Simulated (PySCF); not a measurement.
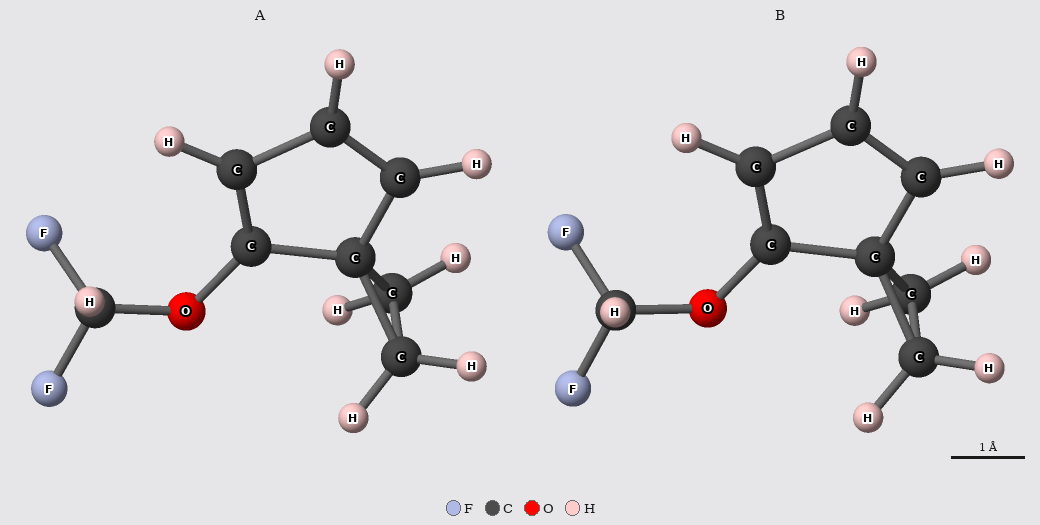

Two geometries of C8H8F2O, drawn at one scale. One is the start of a relaxation, the other its converged end. Style: ball-and-stick. Shown at a tilt.

Theory: PBE0-D3(BJ)/def2-SVP geometry optimisation, gas phase in PySCF 2.14.0, density-fitted response routines. 

**Which of the two is the end point?**

Structure B is the relaxed one. The start comes from GFN2-xTB. After 7 geometry steps the energy has fallen by 1.94 kcal/mol. The largest move after the best rigid fit is that of an H atom, 0.17 Å. By element the largest moves are H 0.17 Å, F 0.13 Å, O 0.05 Å, C 0.05 Å. Among the contacts that change: C–O 1.382 → 1.357 Å, C–O 1.347 → 1.364 Å, C–H 1.074 → 1.091 Å, C–C 1.446 → 1.462 Å. Bond angles that change, for instance: O–C–H 114.4° → 111.9°, F–C–F 106.0° → 108.1°.

Time and hardware: the PBE0-D3(BJ)/def2-SVP geometry optimisation behind this (19 atoms in its input) took 2 min on one thread of Intel Xeon 6975P-C, with a peak memory of 0.86 GiB. The host was shared with other jobs, which can slow a run.
